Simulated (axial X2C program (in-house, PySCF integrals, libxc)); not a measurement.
**FrH⁺: relativistic diatomic calculation**

System: FrH⁺, single determinant with Ω = 1/2.
Method: HF, two-component X2C with atomic mean-field Coulomb and Gaunt terms, Fr dyall-cv3z, H dyall-v3z (cores contracted) (axial X2C program (in-house, PySCF integrals, libxc)).

### Input
```
{"zs": [87, 1], "q": 1, "bas": ["dyall-cv3z", "dyall-v3z"], "levels": ["PBE0", "HF", "PBEsol"], "cc": true, "r0": 2.55, "thr": -2.0, "nmax": 90, "npts": 10, "nst": 2, "ntry": 6}
```

The line is the task of a batch: nuclear charges, charge, bases, the levels to run, a first guess of the distance and further settings. This report covers HF with spin-orbit coupling. The log is that of the reference distance 3.59 Å.

Launched within a batch (the task file carries these settings):
```bash
python <driver script> task.json out
```

### Output
```
two-component X2C + atomic mean field  HF
basis functions 198  fitting functions 1021  grid points 5082
iter        total energy     max residual
   1     -24274.349330955     1.23e+00
   2     -24274.376062992     1.11e-02
   3     -24274.376317086     1.02e-02
   4     -24274.376334240     1.38e-03
   5     -24274.376336954     5.57e-04
   6     -24274.376337086     7.22e-05
   7     -24274.376337098     1.25e-05
   8     -24274.376337098     1.30e-06
converged
one-electron -33052.26025011  Coulomb 9222.60967841  exact exchange -432.57670717  xc functional 0.00000000  nuclear repulsion 12.82407169  atomic mean-field constant -24.97312992
correlated 9  virtual 229  natural virtual 67  E(MP2) -0.132883292  MP2 remainder -0.003377828
iter   CCSD correlation   residual
   1     -0.140374151   5.40e-02
   2     -0.142894678   1.28e-02
   3     -0.142923751   1.77e-03
   4     -0.142929965   3.73e-04
   5     -0.142929227   5.66e-05
   6     -0.142929306   7.07e-06
   7     -0.142929326   9.64e-07
   8     -0.142929323   2.10e-07
(T) -0.0037054058910844776  T1 0.0038  D1 0.0065  max T2 0.051
```

### The points of the curve

| R (Å) | E (hartree) | dipole (D; origin at the first atom, positive when the second is positive) | highest filled (eV) | lowest empty (eV) |
| --- | --- | --- | --- | --- |
| 3.123 | −24274.374951 | 0.32 | −18.03 | −3.87 |
| 3.267 | −24274.375658 | 0.30 | −17.91 | −3.82 |
| 3.375 | −24274.375991 | 0.29 | −17.81 | −3.78 |
| 3.482 | −24274.376207 | 0.27 | −17.71 | −3.75 |
| 3.590 | −24274.376337 | 0.26 | −17.60 | −3.72 |
| 3.716 | −24274.376416 | 0.24 | −17.48 | −3.69 |
| 3.841 | −24274.376442 | 0.22 | −17.36 | −3.67 |
| 4.003 | −24274.376431 | 0.20 | −17.21 | −3.65 |
| 4.200 | −24274.376384 | 0.17 | −17.05 | −3.62 |
| 4.487 | −24274.376300 | 0.14 | −16.82 | −3.60 |

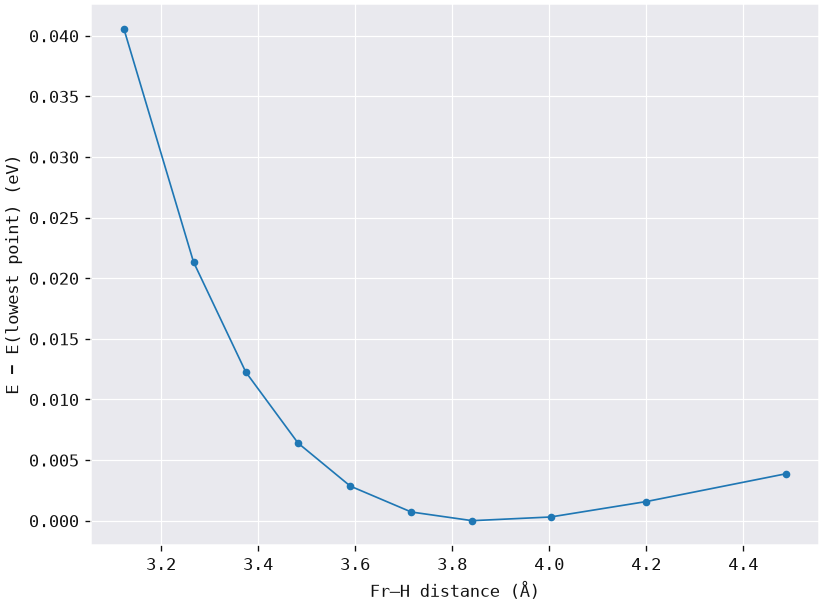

*Energy at 10 bond lengths, for one set of occupations held fixed; the line joins the points.*

A polynomial of degree 6 through 9 points gives rₑ = 3.874 Å, ωₑ = 113.3 cm⁻¹, ωₑxₑ = 36 cm⁻¹ and Bₑ = 1.120 cm⁻¹. The minimum lies 0.01 eV below Fr⁺ + H, each computed as one determinant at the same level.

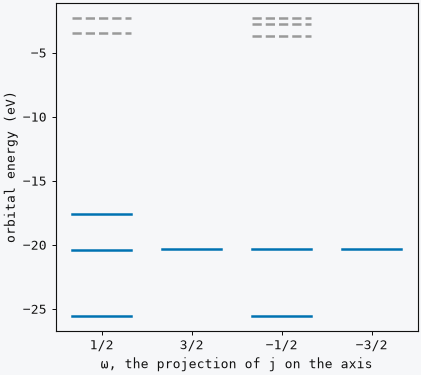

*Orbital energies near the frontier at 3.59 Å, filled (solid) and empty (dashed).*

The highest filled spinor (1/2; 92 % H s, 4 % Fr p) lies at −17.60 eV, the lowest empty one (−1/2; 79 % Fr s, 18 % H s) at −3.72 eV.

### Summary

- outcome: converged
- bond length rₑ: 3.874 Å
- ωₑ: 113.3 cm⁻¹
- energy at the minimum: −24274.37644 hartree
- depth below the fragments: 0.01 eV
- hardware: 1 thread of AMD EPYC (Zen 3), 24 GiB of memory available, shared host
- wall time: 5 s
- peak memory: 0.45 GiB

### Remarks

Hartree–Fock lacks correlation, so it usually binds too weakly.
